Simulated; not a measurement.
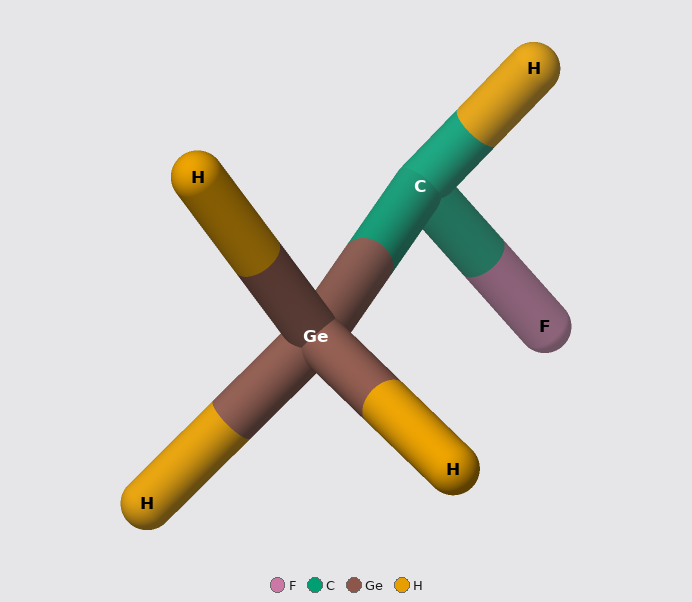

State: charge −1, singlet. The computed structure is the end point of a PBE0-D4/def2-TZVPD optimisation. No frequency run is at hand to confirm it as a minimum. Method: RKS B3LYP-D4/def2-TZVPPD.

What does the calculation give?

The species is CH4FGe(-).
- dispersion correction: −19.7 kJ/mol

Run time: the B3LYP-D4/def2-TZVPPD run behind this (7 atoms in its input) needed 6.5 s of wall time on 2 threads of Intel Xeon Platinum 8259CL. The host was shared, so the time is rough. The program was a development build.
